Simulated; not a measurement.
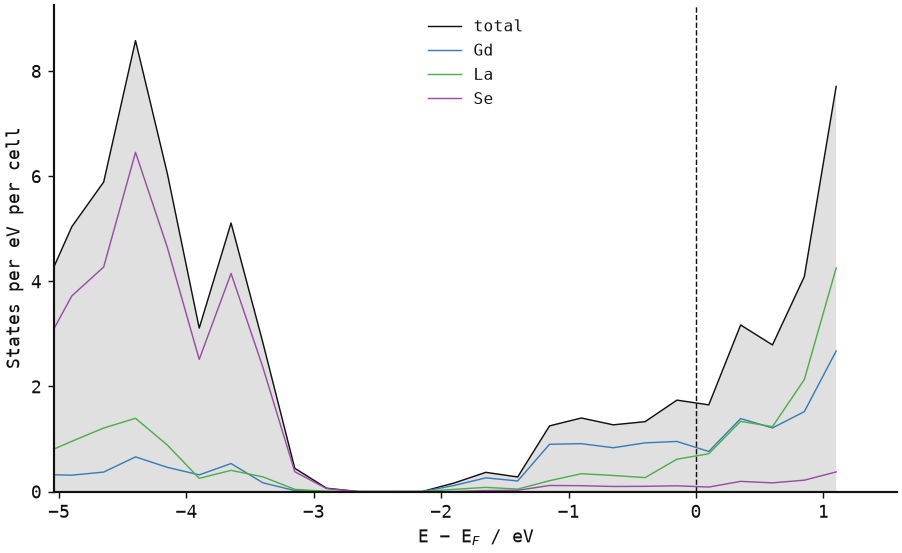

Density of states. Energies are counted from the Fermi level. The partial curves are projected on Löwdin-orthogonalised atomic shells.

System: LaGdSe₂, space group R-3m, 4 atoms in the cell, a structure borrowed from another compound.

DFT with r2SCAN, PAW plane waves, spin-orbit coupling, Ueff = 7.02 eV on Gd f, 5×5×5 k mesh, 500 eV cutoff, Fermi-Dirac smearing of 0.1 eV.

### Metal or insulator, and how many states lie at the Fermi level?

It is a metal. The density of states at the Fermi level is about 1.7 per eV and cell (mean within 0.25 eV), or 0.42 per atom.

### Which states dominate at the Fermi level?

By projected weight, the states within 0.3 eV of the Fermi level are Gd (55 %) and La (40 %).

The run is magnetic, with a net spin moment of 7.9 μB a cell, so time reversal doesn't pair the spinor levels. The structure was built from a prototype or by substitution, so it need not be a known phase. The atoms aren't at rest in this cell (largest force 1.9 eV/Å), so the relaxed material can differ.

The run behind this (4 atoms in its input) took 6.6 min on 2 threads (processor not recorded). The program was a development build.
